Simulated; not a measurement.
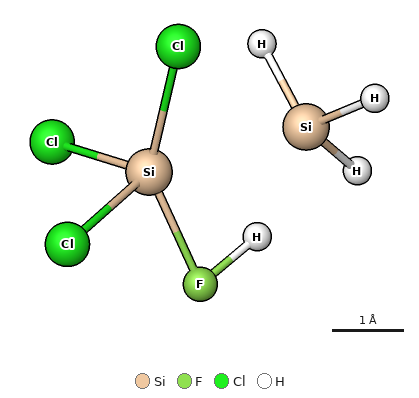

**Figure 1.** The input geometry (ball-and-stick view, seen at a tilt).

**Si2H4Cl3F: molecular dynamics (part 1 of 4)**

System: Si2H4Cl3F.
Method: UKS r2SCAN/STO-3G.

It belongs to a series of runs on one base structure; here: dynamics from the highest image of the converged band.

Input
```yaml
crystal:
  periodic: [false, false, false]
  atoms:
    - { symbol: Si, position_ang: [-0.659198, 1.011264, 0.149184] }
    - { symbol: F, position_ang: [-1.795356, -0.388479, 0.01274] }
    - { symbol: Cl, position_ang: [-0.469625, 1.722236, -1.833126] }
    - { symbol: Cl, position_ang: [-2.253802, 2.154946, 0.979528] }
    - { symbol: Cl, position_ang: [0.928213, 1.783282, 1.370089] }
    - { symbol: H, position_ang: [-0.810034, -1.001371, -0.098322] }
    - { symbol: Si, position_ang: [0.921955, -1.121938, -0.108365] }
    - { symbol: H, position_ang: [1.458922, -1.399534, 1.203521] }
    - { symbol: H, position_ang: [0.787972, -2.394101, -0.803882] }
    - { symbol: H, position_ang: [1.890955, -0.366205, -0.871267] }
magnetization:
  spin_polarized: true
basis:
  gaussian: { orbitals: STO-3G }
hamiltonian:
  xc: r2scan
md:
  timestep: 0.5
  n_steps: 150
  ensemble: nve
  temperature: 100.0
  initial_velocities: maxwell_boltzmann
  seed: 2294
```

Launched with:
```bash
dft run input.yaml --threads 2 --pin off --max-ram 3072MiB --backend cpu --events-out ev --progress --plain --runs-dir out
```

Output
```
Engine: dft, aarch64-unknown-linux-gnu
Functional definition: r2SCAN
  parameter k0 = 0.174
  parameter k1 = 0.065
  parameter a1 = 4.9479
  exchange = r2scan_x(k0 = k0, k1 = k1, a1 = a1)
  correlation = r2scan_c
696 factors; integrals over basis functions are off by at most 9.6e-6 eV
mean field evaluation 1: about -55467.1317 eV, gradient 2.7e1 eV
mean field evaluation 2: about -55459.6762 eV, gradient 4.2e1 eV
mean field evaluation 4: about -55473.3360 eV, gradient 4.0e0 eV
mean field evaluation 8: about -55473.4413 eV, gradient 1.0e-1 eV
mean field -55473.44140689 eV, -2038.6113704543 hartree, gradient 1.7e-5 eV, S^2 0.000000; 0 other end points of the search recorded, 0 dependent functions left out
the calculation of the forces begins
reference -55473.44141321 eV, -2038.6113706862 hartree; 46, 46 occupied and 8, 8 virtual orbitals, 696 factors
md step     0: t =     0.00 fs  T =   100.0 K  F+E_penalty+E_count = -55473.44140689 eV  E_kin = 0.103408 eV  conserved = -55473.33799889 eV  (27 SCF iters)
these checks for a lower state are left out or cut short: starts, cluster_reference, orbital_swaps, neighbouring_geometries, increment
696 factors; integrals over basis functions are off by at most 9.7e-6 eV
mean field evaluation 16: about -55473.4648 eV, gradient 2.1e-1 eV
mean field -55473.44092502 eV, -2038.6113527458 hartree, gradient 1.9e-5 eV, S^2 0.000000; 0 other end points of the search recorded, 0 dependent functions left out
the calculation of the forces begins
reference -55473.44093133 eV, -2038.6113529776 hartree; 46, 46 occupied and 8, 8 virtual orbitals, 696 factors
md step     1: t =     0.50 fs  T =    99.5 K  F+E_penalty+E_count = -55473.44092502 eV  E_kin = 0.102934 eV  conserved = -55473.33799125 eV  (25 SCF iters)
[... from here on the SCF iterations and repeated set-up lines of each step are left out, up to the last step ...]
md step     2: t =     1.00 fs  T =    97.8 K  F+E_penalty+E_count = -55473.43913766 eV  E_kin = 0.101167 eV  conserved = -55473.33797104 eV  (25 SCF iters)
md step     3: t =     1.50 fs  T =    95.2 K  F+E_penalty+E_count = -55473.43636115 eV  E_kin = 0.098418 eV  conserved = -55473.33794297 eV  (24 SCF iters)
md step     4: t =     2.00 fs  T =    92.0 K  F+E_penalty+E_count = -55473.43303994 eV  E_kin = 0.095128 eV  conserved = -55473.33791234 eV  (24 SCF iters)
md step     5: t =     2.50 fs  T =    88.7 K  F+E_penalty+E_count = -55473.42965837 eV  E_kin = 0.091773 eV  conserved = -55473.33788496 eV  (24 SCF iters)
md step     6: t =     3.00 fs  T =    85.9 K  F+E_penalty+E_count = -55473.42664987 eV  E_kin = 0.088784 eV  conserved = -55473.33786546 eV  (24 SCF iters)
md step     7: t =     3.50 fs  T =    83.6 K  F+E_penalty+E_count = -55473.42432362 eV  E_kin = 0.086467 eV  conserved = -55473.33785659 eV  (24 SCF iters)
md step     8: t =     4.00 fs  T =    82.2 K  F+E_penalty+E_count = -55473.42282053 eV  E_kin = 0.084962 eV  conserved = -55473.33785857 eV  (24 SCF iters)
md step     9: t =     4.50 fs  T =    81.5 K  F+E_penalty+E_count = -55473.42210706 eV  E_kin = 0.084237 eV  conserved = -55473.33786991 eV  (24 SCF iters)
md step    10: t =     5.00 fs  T =    81.3 K  F+E_penalty+E_count = -55473.42200465 eV  E_kin = 0.084118 eV  conserved = -55473.33788651 eV  (24 SCF iters)
md step    11: t =     5.50 fs  T =    81.6 K  F+E_penalty+E_count = -55473.42225284 eV  E_kin = 0.084350 eV  conserved = -55473.33790319 eV  (25 SCF iters)
md step    12: t =     6.00 fs  T =    81.9 K  F+E_penalty+E_count = -55473.42259015 eV  E_kin = 0.084677 eV  conserved = -55473.33791314 eV  (25 SCF iters)
md step    13: t =     6.50 fs  T =    82.1 K  F+E_penalty+E_count = -55473.42284502 eV  E_kin = 0.084930 eV  conserved = -55473.33791468 eV  (25 SCF iters)
md step    14: t =     7.00 fs  T =    82.3 K  F+E_penalty+E_count = -55473.42299654 eV  E_kin = 0.085092 eV  conserved = -55473.33790427 eV  (24 SCF iters)
md step    15: t =     7.50 fs  T =    82.5 K  F+E_penalty+E_count = -55473.42321346 eV  E_kin = 0.085331 eV  conserved = -55473.33788274 eV  (24 SCF iters)
md step    16: t =     8.00 fs  T =    83.2 K  F+E_penalty+E_count = -55473.42383872 eV  E_kin = 0.085985 eV  conserved = -55473.33785404 eV  (24 SCF iters)
md step    17: t =     8.50 fs  T =    84.6 K  F+E_penalty+E_count = -55473.42532655 eV  E_kin = 0.087502 eV  conserved = -55473.33782452 eV  (25 SCF iters)
md step    18: t =     9.00 fs  T =    87.4 K  F+E_penalty+E_count = -55473.42814311 eV  E_kin = 0.090342 eV  conserved = -55473.33780105 eV  (24 SCF iters)
md step    19: t =     9.50 fs  T =    91.7 K  F+E_penalty+E_count = -55473.43265748 eV  E_kin = 0.094868 eV  conserved = -55473.33778974 eV  (24 SCF iters)
md step    20: t =    10.00 fs  T =    97.9 K  F+E_penalty+E_count = -55473.43905163 eV  E_kin = 0.101258 eV  conserved = -55473.33779339 eV  (24 SCF iters)
md step    21: t =    10.50 fs  T =   105.9 K  F+E_penalty+E_count = -55473.44727813 eV  E_kin = 0.109468 eV  conserved = -55473.33780974 eV  (24 SCF iters)
md step    22: t =    11.00 fs  T =   115.3 K  F+E_penalty+E_count = -55473.45708251 eV  E_kin = 0.119248 eV  conserved = -55473.33783410 eV  (28 SCF iters)
md step    23: t =    11.50 fs  T =   125.9 K  F+E_penalty+E_count = -55473.46807888 eV  E_kin = 0.130219 eV  conserved = -55473.33786005 eV  (24 SCF iters)
md step    24: t =    12.00 fs  T =   137.3 K  F+E_penalty+E_count = -55473.47985949 eV  E_kin = 0.141979 eV  conserved = -55473.33788072 eV  (24 SCF iters)
md step    25: t =    12.50 fs  T =   149.1 K  F+E_penalty+E_count = -55473.49210871 eV  E_kin = 0.154217 eV  conserved = -55473.33789148 eV  (25 SCF iters)
md step    26: t =    13.00 fs  T =   161.3 K  F+E_penalty+E_count = -55473.50468505 eV  E_kin = 0.166798 eV  conserved = -55473.33788706 eV  (24 SCF iters)
md step    27: t =    13.50 fs  T =   173.9 K  F+E_penalty+E_count = -55473.51766871 eV  E_kin = 0.179799 eV  conserved = -55473.33786986 eV  (24 SCF iters)
md step    28: t =    14.00 fs  T =   187.1 K  F+E_penalty+E_count = -55473.53134293 eV  E_kin = 0.193499 eV  conserved = -55473.33784360 eV  (24 SCF iters)
md step    29: t =    14.50 fs  T =   201.5 K  F+E_penalty+E_count = -55473.54613808 eV  E_kin = 0.208324 eV  conserved = -55473.33781364 eV  (24 SCF iters)
md step    30: t =    15.00 fs  T =   217.4 K  F+E_penalty+E_count = -55473.56254588 eV  E_kin = 0.224760 eV  conserved = -55473.33778603 eV  (24 SCF iters)
md step    31: t =    15.50 fs  T =   235.2 K  F+E_penalty+E_count = -55473.58102442 eV  E_kin = 0.243258 eV  conserved = -55473.33776626 eV  (24 SCF iters)
md step    32: t =    16.00 fs  T =   255.4 K  F+E_penalty+E_count = -55473.60191265 eV  E_kin = 0.264154 eV  conserved = -55473.33775837 eV  (24 SCF iters)
md step    33: t =    16.50 fs  T =   278.1 K  F+E_penalty+E_count = -55473.62536813 eV  E_kin = 0.287604 eV  conserved = -55473.33776383 eV  (24 SCF iters)
md step    34: t =    17.00 fs  T =   303.2 K  F+E_penalty+E_count = -55473.65134021 eV  E_kin = 0.313558 eV  conserved = -55473.33778266 eV  (24 SCF iters)
md step    35: t =    17.50 fs  T =   330.5 K  F+E_penalty+E_count = -55473.67957753 eV  E_kin = 0.341766 eV  conserved = -55473.33781165 eV  (24 SCF iters)
md step    36: t =    18.00 fs  T =   359.6 K  F+E_penalty+E_count = -55473.70967604 eV  E_kin = 0.371830 eV  conserved = -55473.33784598 eV  (24 SCF iters)
md step    37: t =    18.50 fs  T =   390.0 K  F+E_penalty+E_count = -55473.74115656 eV  E_kin = 0.403277 eV  conserved = -55473.33787938 eV  (26 SCF iters)
md step    38: t =    19.00 fs  T =   421.3 K  F+E_penalty+E_count = -55473.77356150 eV  E_kin = 0.435655 eV  conserved = -55473.33790623 eV  (25 SCF iters)
md step    39: t =    19.50 fs  T =   453.2 K  F+E_penalty+E_count = -55473.80654693 eV  E_kin = 0.468625 eV  conserved = -55473.33792198 eV  (26 SCF iters)
md step    40: t =    20.00 fs  T =   485.5 K  F+E_penalty+E_count = -55473.83995093 eV  E_kin = 0.502026 eV  conserved = -55473.33792541 eV  (26 SCF iters)
md step    41: t =    20.50 fs  T =   518.2 K  F+E_penalty+E_count = -55473.87381684 eV  E_kin = 0.535900 eV  conserved = -55473.33791685 eV  (25 SCF iters)
md step    42: t =    21.00 fs  T =   551.7 K  F+E_penalty+E_count = -55473.90837453 eV  E_kin = 0.570474 eV  conserved = -55473.33790086 eV  (24 SCF iters)
md step    43: t =    21.50 fs  T =   586.1 K  F+E_penalty+E_count = -55473.94397078 eV  E_kin = 0.606086 eV  conserved = -55473.33788478 eV  (25 SCF iters)
md step    44: t =    22.00 fs  T =   621.9 K  F+E_penalty+E_count = -55473.98095629 eV  E_kin = 0.643080 eV  conserved = -55473.33787581 eV  (24 SCF iters)
md step    45: t =    22.50 fs  T =   659.2 K  F+E_penalty+E_count = -55474.01955518 eV  E_kin = 0.681673 eV  conserved = -55473.33788243 eV  (26 SCF iters)
md step    46: t =    23.00 fs  T =   698.0 K  F+E_penalty+E_count = -55474.05974435 eV  E_kin = 0.721835 eV  conserved = -55473.33790892 eV  (25 SCF iters)
md step    47: t =    23.50 fs  T =   738.1 K  F+E_penalty+E_count = -55474.10119241 eV  E_kin = 0.763239 eV  conserved = -55473.33795350 eV  (25 SCF iters)
md step    48: t =    24.00 fs  T =   778.7 K  F+E_penalty+E_count = -55474.14328070 eV  E_kin = 0.805271 eV  conserved = -55473.33801007 eV  (25 SCF iters)
md step    49: t =    24.50 fs  T =   819.2 K  F+E_penalty+E_count = -55474.18520073 eV  E_kin = 0.847132 eV  conserved = -55473.33806908 eV  (25 SCF iters)
md step    50: t =    25.00 fs  T =   858.7 K  F+E_penalty+E_count = -55474.22610765 eV  E_kin = 0.887989 eV  conserved = -55473.33811913 eV  (25 SCF iters)
md step    51: t =    25.50 fs  T =   896.6 K  F+E_penalty+E_count = -55474.26529447 eV  E_kin = 0.927143 eV  conserved = -55473.33815124 eV  (25 SCF iters)
md step    52: t =    26.00 fs  T =   932.4 K  F+E_penalty+E_count = -55474.30233570 eV  E_kin = 0.964175 eV  conserved = -55473.33816051 eV  (25 SCF iters)
md step    53: t =    26.50 fs  T =   966.1 K  F+E_penalty+E_count = -55474.33716642 eV  E_kin = 0.999020 eV  conserved = -55473.33814620 eV  (25 SCF iters)
md step    54: t =    27.00 fs  T =   998.0 K  F+E_penalty+E_count = -55474.37008444 eV  E_kin = 1.031971 eV  conserved = -55473.33811386 eV  (25 SCF iters)
md step    55: t =    27.50 fs  T =  1028.5 K  F+E_penalty+E_count = -55474.40167112 eV  E_kin = 1.063599 eV  conserved = -55473.33807164 eV  (24 SCF iters)
md step    56: t =    28.00 fs  T =  1058.6 K  F+E_penalty+E_count = -55474.43266065 eV  E_kin = 1.094632 eV  conserved = -55473.33802890 eV  (25 SCF iters)
md step    57: t =    28.50 fs  T =  1088.7 K  F+E_penalty+E_count = -55474.46378651 eV  E_kin = 1.125792 eV  conserved = -55473.33799466 eV  (25 SCF iters)
md step    58: t =    29.00 fs  T =  1119.5 K  F+E_penalty+E_count = -55474.49563551 eV  E_kin = 1.157660 eV  conserved = -55473.33797523 eV  (25 SCF iters)
md step    59: t =    29.50 fs  T =  1151.3 K  F+E_penalty+E_count = -55474.52854416 eV  E_kin = 1.190570 eV  conserved = -55473.33797431 eV  (25 SCF iters)
md step    60: t =    30.00 fs  T =  1184.2 K  F+E_penalty+E_count = -55474.56255693 eV  E_kin = 1.224569 eV  conserved = -55473.33798777 eV  (25 SCF iters)
md step    61: t =    30.50 fs  T =  1217.9 K  F+E_penalty+E_count = -55474.59746498 eV  E_kin = 1.259454 eV  conserved = -55473.33801076 eV  (24 SCF iters)
md step    62: t =    31.00 fs  T =  1252.2 K  F+E_penalty+E_count = -55474.63289173 eV  E_kin = 1.294858 eV  conserved = -55473.33803408 eV  (24 SCF iters)
md step    63: t =    31.50 fs  T =  1286.5 K  F+E_penalty+E_count = -55474.66842696 eV  E_kin = 1.330376 eV  conserved = -55473.33805124 eV  (25 SCF iters)
md step    64: t =    32.00 fs  T =  1320.7 K  F+E_penalty+E_count = -55474.70374957 eV  E_kin = 1.365695 eV  conserved = -55473.33805415 eV  (25 SCF iters)
md step    65: t =    32.50 fs  T =  1354.5 K  F+E_penalty+E_count = -55474.73874196 eV  E_kin = 1.400703 eV  conserved = -55473.33803911 eV  (25 SCF iters)
md step    66: t =    33.00 fs  T =  1388.2 K  F+E_penalty+E_count = -55474.77355933 eV  E_kin = 1.435555 eV  conserved = -55473.33800466 eV  (27 SCF iters)
md step    67: t =    33.50 fs  T =  1422.2 K  F+E_penalty+E_count = -55474.80862308 eV  E_kin = 1.470656 eV  conserved = -55473.33796664 eV  (24 SCF iters)
md step    68: t =    34.00 fs  T =  1456.8 K  F+E_penalty+E_count = -55474.84443595 eV  E_kin = 1.506499 eV  conserved = -55473.33793667 eV  (25 SCF iters)
md step    69: t =    34.50 fs  T =  1492.6 K  F+E_penalty+E_count = -55474.88142119 eV  E_kin = 1.543507 eV  conserved = -55473.33791414 eV  (24 SCF iters)
md step    70: t =    35.00 fs  T =  1529.8 K  F+E_penalty+E_count = -55474.91985823 eV  E_kin = 1.581950 eV  conserved = -55473.33790830 eV  (25 SCF iters)
md step    71: t =    35.50 fs  T =  1568.4 K  F+E_penalty+E_count = -55474.95975123 eV  E_kin = 1.621820 eV  conserved = -55473.33793154 eV  (24 SCF iters)
md step    72: t =    36.00 fs  T =  1608.0 K  F+E_penalty+E_count = -55475.00072397 eV  E_kin = 1.662751 eV  conserved = -55473.33797308 eV  (24 SCF iters)
md step    73: t =    36.50 fs  T =  1647.9 K  F+E_penalty+E_count = -55475.04210697 eV  E_kin = 1.704082 eV  conserved = -55473.33802522 eV  (25 SCF iters)
md step    74: t =    37.00 fs  T =  1687.5 K  F+E_penalty+E_count = -55475.08307393 eV  E_kin = 1.744993 eV  conserved = -55473.33808097 eV  (25 SCF iters)
md step    75: t =    37.50 fs  T =  1725.8 K  F+E_penalty+E_count = -55475.12278612 eV  E_kin = 1.784662 eV  conserved = -55473.33812459 eV  (24 SCF iters)
md step    76: t =    38.00 fs  T =  1762.4 K  F+E_penalty+E_count = -55475.16057650 eV  E_kin = 1.822424 eV  conserved = -55473.33815225 eV  (25 SCF iters)
md step    77: t =    38.50 fs  T =  1796.7 K  F+E_penalty+E_count = -55475.19604703 eV  E_kin = 1.857886 eV  conserved = -55473.33816110 eV  (24 SCF iters)
md step    78: t =    39.00 fs  T =  1828.6 K  F+E_penalty+E_count = -55475.22911363 eV  E_kin = 1.890965 eV  conserved = -55473.33814824 eV  (25 SCF iters)
md step    79: t =    39.50 fs  T =  1858.5 K  F+E_penalty+E_count = -55475.25998857 eV  E_kin = 1.921863 eV  conserved = -55473.33812595 eV  (24 SCF iters)
md step    80: t =    40.00 fs  T =  1886.7 K  F+E_penalty+E_count = -55475.28906525 eV  E_kin = 1.950968 eV  conserved = -55473.33809727 eV  (23 SCF iters)
md step    81: t =    40.50 fs  T =  1913.5 K  F+E_penalty+E_count = -55475.31680402 eV  E_kin = 1.978728 eV  conserved = -55473.33807604 eV  (25 SCF iters)
md step    82: t =    41.00 fs  T =  1939.4 K  F+E_penalty+E_count = -55475.34357478 eV  E_kin = 2.005513 eV  conserved = -55473.33806195 eV  (25 SCF iters)
md step    83: t =    41.50 fs  T =  1964.6 K  F+E_penalty+E_count = -55475.36959592 eV  E_kin = 2.031536 eV  conserved = -55473.33805998 eV  (25 SCF iters)
md step    84: t =    42.00 fs  T =  1989.0 K  F+E_penalty+E_count = -55475.39486295 eV  E_kin = 2.056788 eV  conserved = -55473.33807457 eV  (25 SCF iters)
md step    85: t =    42.50 fs  T =  2012.4 K  F+E_penalty+E_count = -55475.41911400 eV  E_kin = 2.081018 eV  conserved = -55473.33809570 eV  (25 SCF iters)
md step    86: t =    43.00 fs  T =  2034.5 K  F+E_penalty+E_count = -55475.44191438 eV  E_kin = 2.103792 eV  conserved = -55473.33812241 eV  (25 SCF iters)
md step    87: t =    43.50 fs  T =  2054.6 K  F+E_penalty+E_count = -55475.46274196 eV  E_kin = 2.124593 eV  conserved = -55473.33814902 eV  (25 SCF iters)
md step    88: t =    44.00 fs  T =  2072.3 K  F+E_penalty+E_count = -55475.48109172 eV  E_kin = 2.142927 eV  conserved = -55473.33816494 eV  (27 SCF iters)
md step    89: t =    44.50 fs  T =  2087.3 K  F+E_penalty+E_count = -55475.49661959 eV  E_kin = 2.158458 eV  conserved = -55473.33816116 eV  (25 SCF iters)
md step    90: t =    45.00 fs  T =  2099.6 K  F+E_penalty+E_count = -55475.50925327 eV  E_kin = 2.171114 eV  conserved = -55473.33813880 eV  (25 SCF iters)
md step    91: t =    45.50 fs  T =  2109.2 K  F+E_penalty+E_count = -55475.51922897 eV  E_kin = 2.181131 eV  conserved = -55473.33809817 eV  (24 SCF iters)
md step    92: t =    46.00 fs  T =  2116.9 K  F+E_penalty+E_count = -55475.52708443 eV  E_kin = 2.189039 eV  conserved = -55473.33804531 eV  (25 SCF iters)
md step    93: t =    46.50 fs  T =  2123.2 K  F+E_penalty+E_count = -55475.53356810 eV  E_kin = 2.195580 eV  conserved = -55473.33798779 eV  (25 SCF iters)
md step    94: t =    47.00 fs  T =  2129.0 K  F+E_penalty+E_count = -55475.53949660 eV  E_kin = 2.201558 eV  conserved = -55473.33793900 eV  (23 SCF iters)
md step    95: t =    47.50 fs  T =  2134.9 K  F+E_penalty+E_count = -55475.54557111 eV  E_kin = 2.207664 eV  conserved = -55473.33790725 eV  (23 SCF iters)
md step    96: t =    48.00 fs  T =  2141.4 K  F+E_penalty+E_count = -55475.55225314 eV  E_kin = 2.214357 eV  conserved = -55473.33789656 eV  (23 SCF iters)
```

The r2SCAN/STO-3G dynamics run behind this (10 atoms in its input) took 14 min (wall time) on 2 threads of Arm Neoverse V1, with a peak memory of 0.21 GiB. The host was shared with other jobs. The program was a development build.
